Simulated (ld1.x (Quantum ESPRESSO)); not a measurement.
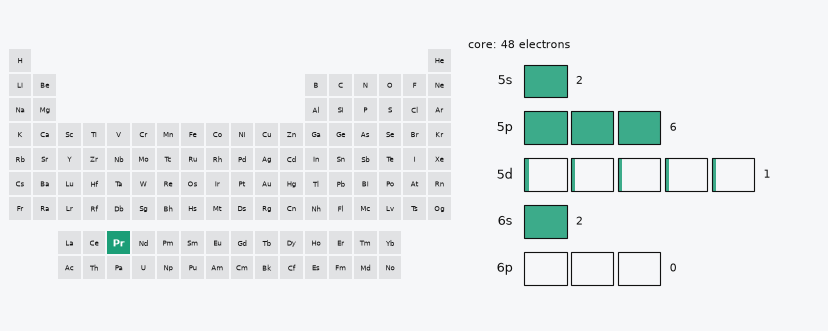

Left, the place of praseodymium in the periodic table; right, the valence shells of the reference configuration: a box for each of the 2l + 1 orbitals, shaded by the share of the shell that is filled, with the electron count at the right.

Pr: pseudopotential generation

System: praseodymium (Pr, Z = 59), core [Kr] 4d10 4f2, reference valence 5s2 5p6 5d1 6s2 6p0, valence charge 11.
Method: RRKJ potential, PBE, fully relativistic, made with ld1.x (Quantum ESPRESSO) 7.5.

## Input file
```
 &input
   title='Pr', zed=59., rel=2, dft='PBE', iswitch=3,
   config='[Xe] 4f2 5d1 5f-2 6s2 6p0', rel_dist='average',
   nld=7, rlderiv=4.10, eminld=-5.0, emaxld=5.0, deld=0.02
 /
 &inputp
   pseudotype=2, tm=.false., rho0=0.02, lloc=2,
   nlcc=.true., new_core_ps=.true., rcore=1.00,
   file_pseudopw='Pr.UPF', file_wfcaegen='ae.wfc', file_wfcncgen='nc.wfc', file_beta='beta', file_chi='chi'
 /
4
5S  1  0   2.00   0.00  1.40  1.40  0.0
5P  2  1   6.00   0.00  2.00  2.00  0.0
5F  4  3  -2.00   0.50  3.55  3.55  0.0
5D  3  2   1.00   0.00  3.80  3.80  0.0
 &test
   configts(1)='5s2 5p6 5d1 6s2 6p0'
 /
```

Hardware: 1 CPU thread, shared host.

Launched with:
```bash
ld1.x < Pr.in > Pr.out
```

## Output
```
     Program LD1 v.7.5
     --------------------------- All-electron run ----------------------------

     Pr
     dirac relativistic calculation

     atomic number is 59.00
     dft =PBE   lsd =0 sic =0 latt =0  beta=0.20 tr2=1.0E-14
     Exchange-correlation= PBE
                           (   1   4   3   4   0   0   0)
     mesh =1255 r(mesh) =  99.23220 a.u. xmin = -7.00 dx = 0.01250
     1 Ry =  13.60569312 eV, c = 137.03599908

     n l j   nl                  e(Ry)          e(Ha)          e(eV)
     Spin orbit split results
     1 0 0.5 1S 1( 2.00)     -3071.1906     -1535.5953    -41785.6772
     2 0 0.5 2S 1( 2.00)      -494.2635      -247.1318     -6724.7979
     2 1 0.5 2P 1( 2.00)      -467.1189      -233.5595     -6355.4770
     2 1 1.5 2P 1( 4.00)      -431.6777      -215.8389     -5873.2745
     3 0 0.5 3S 1( 2.00)      -107.0727       -53.5364     -1456.7984
     3 1 0.5 3P 1( 2.00)       -95.5358       -47.7679     -1299.8310
     3 1 1.5 3P 1( 4.00)       -88.5155       -44.2578     -1204.3153
     4 0 0.5 4S 1( 2.00)       -21.6801       -10.8400      -294.9726
     4 1 0.5 4P 1( 2.00)       -17.3581        -8.6791      -236.1693
     4 1 1.5 4P 1( 4.00)       -15.8382        -7.9191      -215.4901
     3 2 1.5 3D 1( 4.00)       -68.3966       -34.1983      -930.5833
     3 2 2.5 3D 1( 6.00)       -66.8842       -33.4421      -910.0059
     5 0 0.5 5S 1( 2.00)        -3.0951        -1.5476       -42.1114
     5 1 0.5 5P 1( 2.00)        -1.9145        -0.9572       -26.0475
     5 1 1.5 5P 1( 4.00)        -1.6949        -0.8475       -23.0605
     4 2 1.5 4D 1( 4.00)        -8.7381        -4.3691      -118.8881
     4 2 2.5 4D 1( 6.00)        -8.4698        -4.2349      -115.2373
     4 3 2.5 4F 1( 0.86)        -0.4727        -0.2364        -6.4317
     4 3 3.5 4F 1( 1.14)        -0.4440        -0.2220        -6.0407
     5 2 1.5 5D 1( 0.40)        -0.2299        -0.1149        -3.1278
     5 2 2.5 5D 1( 0.60)        -0.2141        -0.1071        -2.9133
     6 0 0.5 6S 1( 2.00)        -0.2798        -0.1399        -3.8068
     6 1 0.5 6P 1( 0.00)        -0.1087        -0.0544        -1.4790
     6 1 1.5 6P 1( 0.00)        -0.0948        -0.0474        -1.2899
     Averaged results
     1 0     1S 1( 2.00)     -3071.1906     -1535.5953    -41785.6772
     2 0     2S 1( 2.00)      -494.2635      -247.1318     -6724.7979
     2 1     2P 1( 6.00)      -443.4915      -221.7457     -6034.0087
     3 0     3S 1( 2.00)      -107.0727       -53.5364     -1456.7984
     3 1     3P 1( 6.00)       -90.8556       -45.4278     -1236.1538
     4 0     4S 1( 2.00)       -21.6801       -10.8400      -294.9726
     4 1     4P 1( 6.00)       -16.3449        -8.1724      -222.3831
     3 2     3D 1(10.00)       -67.4892       -33.7446      -918.2369
     5 0     5S 1( 2.00)        -3.0951        -1.5476       -42.1114
     5 1     5P 1( 6.00)        -1.7681        -0.8840       -24.0562
     4 2     4D 1(10.00)        -8.5771        -4.2886      -116.6976
     4 3     4F 1( 2.00)        -0.4563        -0.2281        -6.2083
     5 2     5D 1( 1.00)        -0.2204        -0.1102        -2.9991
     5 3     5F 1( 0.00)        -0.1599        -0.0799        -2.1753
     6 0     6S 1( 2.00)        -0.2798        -0.1399        -3.8068
     6 1     6P 1( 0.00)        -0.0994        -0.0497        -1.3529

     final scf error:  4.9E-15 reached in  24 iterations

     Etot =  -18485.150504 Ry,   -9242.575252 Ha, -251503.285096 eV

     Ekin =   19884.888814 Ry,    9942.444407 Ha,  270547.694981 eV
     Encl =  -45083.261560 Ry,  -22541.630780 Ha, -613389.021772 eV
     Eh   =    7145.926129 Ry,    3572.963064 Ha,   97225.277988 eV
     Exc  =    -432.703887 Ry,    -216.351943 Ha,   -5887.236294 eV

     normalization and overlap integrals

     s(1S/1S) =  1.000000  <r> =   0.0241  <r2> =    0.0008  r(max) =   0.0153
     s(2S/2S) =  1.000000  <r> =   0.1026  <r2> =    0.0125  r(max) =   0.0872
     s(2P/2P) =  1.000000  <r> =   0.0861  <r2> =    0.0091  r(max) =   0.0670
     s(2P/2P) =  1.000000  <r> =   0.0924  <r2> =    0.0104  r(max) =   0.0723
     s(3S/3S) =  1.000000  <r> =   0.2720  <r2> =    0.0847  r(max) =   0.2491
     s(3P/3P) =  1.000000  <r> =   0.2617  <r2> =    0.0796  r(max) =   0.2369
     s(3P/3P) =  1.000000  <r> =   0.2740  <r2> =    0.0871  r(max) =   0.2491
     s(4S/4S) =  1.000000  <r> =   0.6213  <r2> =    0.4357  r(max) =   0.5755
     s(4P/4P) =  1.000000  <r> =   0.6387  <r2> =    0.4641  r(max) =   0.5901
     s(4P/4P) =  1.000000  <r> =   0.6663  <r2> =    0.5047  r(max) =   0.6126
     s(3D/3D) =  1.000000  <r> =   0.2453  <r2> =    0.0710  r(max) =   0.1989
     s(3D/3D) =  1.000000  <r> =   0.2491  <r2> =    0.0731  r(max) =   0.2014
     s(5S/5S) =  1.000000  <r> =   1.4822  <r2> =    2.4685  r(max) =   1.3464
     s(5P/5P) =  1.000000  <r> =   1.6630  <r2> =    3.1349  r(max) =   1.4696
     s(5P/5P) =  1.000000  <r> =   1.7473  <r2> =    3.4635  r(max) =   1.5257
     s(4D/4D) =  1.000000  <r> =   0.7174  <r2> =    0.5969  r(max) =   0.6281
     s(4D/4D) =  1.000000  <r> =   0.7271  <r2> =    0.6131  r(max) =   0.6360
     s(4F/4F) =  1.000000  <r> =   1.0409  <r2> =    1.4338  r(max) =   0.6770
     s(4F/4F) =  1.000000  <r> =   1.0531  <r2> =    1.4720  r(max) =   0.6770
     s(5D/5D) =  1.000000  <r> =   2.8740  <r2> =   10.0296  r(max) =   2.0854
     s(5D/5D) =  1.000000  <r> =   2.9506  <r2> =   10.5912  r(max) =   2.1382
     s(6S/6S) =  1.000000  <r> =   4.2814  <r2> =   20.7720  r(max) =   3.6600
     s(6P/6P) =  1.000000  <r> =   5.6553  <r2> =   36.7309  r(max) =   4.6412
     s(6P/6P) =  1.000000  <r> =   5.9623  <r2> =   40.8308  r(max) =   4.8791

     ------------------------ End of All-electron run ------------------------

     --------------------- Generating NC pseudopotential ---------------------

      Generating local pot.: lloc=2, j= 1.50, matching radius rcloc =   3.8000

      Generating local pot.: lloc=2, j= 2.50, matching radius rcloc =   3.8000

      Computing core charge for nlcc:

       r > 1.01 : true rho core
      Core charge pseudized with two Bessel functions
      Integrated core pseudo-charge :  27.56

     Fully relativistic calculation: |psi|^2

     Wfc 5S LC norm =  0.99977985 SC norm =  0.00022015 missing  0.00000000

     Wfc 5P LC norm =  0.99982461 SC norm =  0.00017539 missing  0.00000001

     Wfc 5P LC norm =  0.99984007 SC norm =  0.00015989 missing  0.00000003

      Wfc   5S  rcut= 1.415  Estimated cut-off energy=       22.86 Ry
      Using 4 Bessel functions for this wfc, rho(0) = 0.020
      This function has    0 nodes for 0 < r <    1.415

      Wfc   5P  rcut= 2.009  Estimated cut-off energy=       44.62 Ry
      This function has    0 nodes for 0 < r <    2.009

      Wfc   5P  rcut= 2.009  Estimated cut-off energy=       44.39 Ry
      This function has    0 nodes for 0 < r <    2.009

      Wfc   5F  rcut= 3.570  Estimated cut-off energy=       22.34 Ry
      This function has    0 nodes for 0 < r <    3.570

      Wfc   5F  rcut= 3.570  Estimated cut-off energy=       22.33 Ry
      This function has    0 nodes for 0 < r <    3.570

       Warning: n=2, l=0 expected 1 nodes, found 2
       Setting wfc to zero for this iteration
       (This warning will only be printed once per wavefunction)

     ------------------- End of pseudopotential generation -------------------

     --------------------------- All-electron run ----------------------------

     Pr
     dirac relativistic calculation

     atomic number is 59.00
     dft =PBE   lsd =0 sic =0 latt =0  beta=0.20 tr2=1.0E-14
     Exchange-correlation= PBE
                           (   1   4   3   4   0   0   0)
     mesh =1255 r(mesh) =  99.23220 a.u. xmin = -7.00 dx = 0.01250
     1 Ry =  13.60569312 eV, c = 137.03599908

     n l j   nl                  e(Ry)          e(Ha)          e(eV)
     Spin orbit split results
     1 0 0.5 1S 1( 2.00)     -3071.1906     -1535.5953    -41785.6772
     2 0 0.5 2S 1( 2.00)      -494.2635      -247.1318     -6724.7979
     2 1 0.5 2P 1( 2.00)      -467.1189      -233.5595     -6355.4770
     2 1 1.5 2P 1( 4.00)      -431.6777      -215.8389     -5873.2745
     3 0 0.5 3S 1( 2.00)      -107.0727       -53.5364     -1456.7984
     3 1 0.5 3P 1( 2.00)       -95.5358       -47.7679     -1299.8310
     3 1 1.5 3P 1( 4.00)       -88.5155       -44.2578     -1204.3153
     4 0 0.5 4S 1( 2.00)       -21.6801       -10.8400      -294.9726
     4 1 0.5 4P 1( 2.00)       -17.3581        -8.6791      -236.1693
     4 1 1.5 4P 1( 4.00)       -15.8382        -7.9191      -215.4901
     3 2 1.5 3D 1( 4.00)       -68.3966       -34.1983      -930.5833
     3 2 2.5 3D 1( 6.00)       -66.8842       -33.4421      -910.0059
     5 0 0.5 5S 1( 2.00)        -3.0951        -1.5476       -42.1114
     5 1 0.5 5P 1( 2.00)        -1.9145        -0.9572       -26.0475
     5 1 1.5 5P 1( 4.00)        -1.6949        -0.8475       -23.0605
     4 2 1.5 4D 1( 4.00)        -8.7381        -4.3691      -118.8881
     4 2 2.5 4D 1( 6.00)        -8.4698        -4.2349      -115.2373
     4 3 2.5 4F 1( 0.86)        -0.4727        -0.2364        -6.4317
     4 3 3.5 4F 1( 1.14)        -0.4440        -0.2220        -6.0407
     5 2 1.5 5D 1( 0.40)        -0.2299        -0.1149        -3.1278
     5 2 2.5 5D 1( 0.60)        -0.2141        -0.1071        -2.9133
     6 0 0.5 6S 1( 2.00)        -0.2798        -0.1399        -3.8068
     6 1 0.5 6P 1( 0.00)        -0.1087        -0.0544        -1.4790
     6 1 1.5 6P 1( 0.00)        -0.0948        -0.0474        -1.2899
     Averaged results
     1 0     1S 1( 2.00)     -3071.1906     -1535.5953    -41785.6772
     2 0     2S 1( 2.00)      -494.2635      -247.1318     -6724.7979
     2 1     2P 1( 6.00)      -443.4915      -221.7457     -6034.0087
     3 0     3S 1( 2.00)      -107.0727       -53.5364     -1456.7984
     3 1     3P 1( 6.00)       -90.8556       -45.4278     -1236.1538
     4 0     4S 1( 2.00)       -21.6801       -10.8400      -294.9726
     4 1     4P 1( 6.00)       -16.3449        -8.1724      -222.3831
     3 2     3D 1(10.00)       -67.4892       -33.7446      -918.2369
     5 0     5S 1( 2.00)        -3.0951        -1.5476       -42.1114
     5 1     5P 1( 6.00)        -1.7681        -0.8840       -24.0562
     4 2     4D 1(10.00)        -8.5771        -4.2886      -116.6976
     4 3     4F 1( 2.00)        -0.4563        -0.2281        -6.2083
     5 2     5D 1( 1.00)        -0.2204        -0.1102        -2.9991
     5 3     5F 1( 0.00)        -0.1599        -0.0799        -2.1753
     6 0     6S 1( 2.00)        -0.2798        -0.1399        -3.8068
     6 1     6P 1( 0.00)        -0.0994        -0.0497        -1.3529

     final scf error:  4.9E-15 reached in  24 iterations

     Etot =  -18485.150504 Ry,   -9242.575252 Ha, -251503.285096 eV

     Ekin =   19884.888814 Ry,    9942.444407 Ha,  270547.694981 eV
     Encl =  -45083.261560 Ry,  -22541.630780 Ha, -613389.021772 eV
     Eh   =    7145.926129 Ry,    3572.963064 Ha,   97225.277988 eV
     Exc  =    -432.703887 Ry,    -216.351943 Ha,   -5887.236294 eV

     normalization and overlap integrals

     s(1S/1S) =  1.000000  <r> =   0.0241  <r2> =    0.0008  r(max) =   0.0153
     s(2S/2S) =  1.000000  <r> =   0.1026  <r2> =    0.0125  r(max) =   0.0872
     s(2P/2P) =  1.000000  <r> =   0.0861  <r2> =    0.0091  r(max) =   0.0670
     s(2P/2P) =  1.000000  <r> =   0.0924  <r2> =    0.0104  r(max) =   0.0723
     s(3S/3S) =  1.000000  <r> =   0.2720  <r2> =    0.0847  r(max) =   0.2491
     s(3P/3P) =  1.000000  <r> =   0.2617  <r2> =    0.0796  r(max) =   0.2369
     s(3P/3P) =  1.000000  <r> =   0.2740  <r2> =    0.0871  r(max) =   0.2491
     s(4S/4S) =  1.000000  <r> =   0.6213  <r2> =    0.4357  r(max) =   0.5755
     s(4P/4P) =  1.000000  <r> =   0.6387  <r2> =    0.4641  r(max) =   0.5901
     s(4P/4P) =  1.000000  <r> =   0.6663  <r2> =    0.5047  r(max) =   0.6126
     s(3D/3D) =  1.000000  <r> =   0.2453  <r2> =    0.0710  r(max) =   0.1989
     s(3D/3D) =  1.000000  <r> =   0.2491  <r2> =    0.0731  r(max) =   0.2014
     s(5S/5S) =  1.000000  <r> =   1.4822  <r2> =    2.4685  r(max) =   1.3464
     s(5P/5P) =  1.000000  <r> =   1.6630  <r2> =    3.1349  r(max) =   1.4696
     s(5P/5P) =  1.000000  <r> =   1.7473  <r2> =    3.4635  r(max) =   1.5257
     s(4D/4D) =  1.000000  <r> =   0.7174  <r2> =    0.5969  r(max) =   0.6281
     s(4D/4D) =  1.000000  <r> =   0.7271  <r2> =    0.6131  r(max) =   0.6360
     s(4F/4F) =  1.000000  <r> =   1.0409  <r2> =    1.4338  r(max) =   0.6770
     s(4F/4F) =  1.000000  <r> =   1.0531  <r2> =    1.4720  r(max) =   0.6770
     s(5D/5D) =  1.000000  <r> =   2.8740  <r2> =   10.0296  r(max) =   2.0854
     s(5D/5D) =  1.000000  <r> =   2.9506  <r2> =   10.5912  r(max) =   2.1382
     s(6S/6S) =  1.000000  <r> =   4.2814  <r2> =   20.7720  r(max) =   3.6600
     s(6P/6P) =  1.000000  <r> =   5.6553  <r2> =   36.7309  r(max) =   4.6412
     s(6P/6P) =  1.000000  <r> =   5.9623  <r2> =   40.8308  r(max) =   4.8791

     ------------------------ End of All-electron run ------------------------

     Computing logarithmic derivative in   4.12156
     Message from routine compute phi:
     negative determinant

      ld=  -0.173831 f2ae  0.085241 faenor  0.572713

       Warning: n=1, l=0 expected 0 nodes, found 1
       Setting wfc to zero for this iteration
       (This warning will only be printed once per wavefunction)

 %%%%%%%%%%%%%%%%%%%%%%%%%%%%%%%%%%%%%%%%%%%%%%%%%%%%%%%%%%%%%%%%%%%%%%%%%%%%%%
     Error in routine run_pseudo (1):
     Errors in PS-KS equation
 %%%%%%%%%%%%%%%%%%%%%%%%%%%%%%%%%%%%%%%%%%%%%%%%%%%%%%%%%%%%%%%%%%%%%%%%%%%%%%

     stopping ...
```

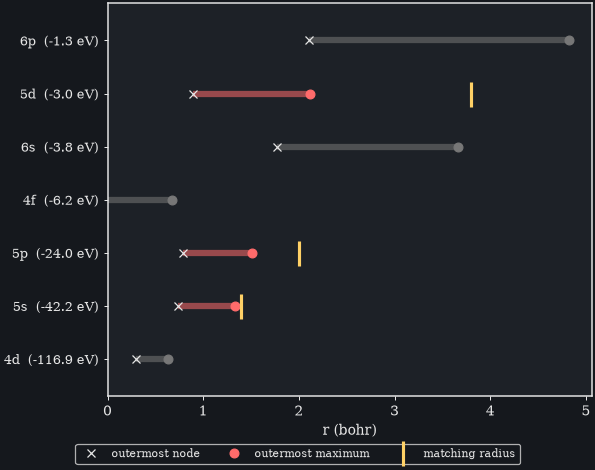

Outer shells of the all-electron reference atom: each bar runs from the outermost node (or the nucleus) to the outermost maximum of u(r); the tick is the radius chosen for the pseudo-wave. Shells without a tick have no pseudo-wave of their own. Levels, nodes and maxima are from ld1.x, scalar-relativistic.

- Radii against the shells: 5s: 1.40 bohr, outside the maximum; 5p: 2.00 bohr, outside the maximum; 5d: 3.80 bohr, outside the maximum.

## Outcome

- outcome: ended with an error
- wall time: 0.55 s

## Diagnosis

The generator stopped with the message “run_pseudo: Errors in PS-KS equation”. In words: the pseudo-atom solver did not find the valence states with the expected number of nodes, which is the usual sign of a ghost state. The open f shell is frozen into the core, so the potential fits one valence alone and carries no f magnetism.
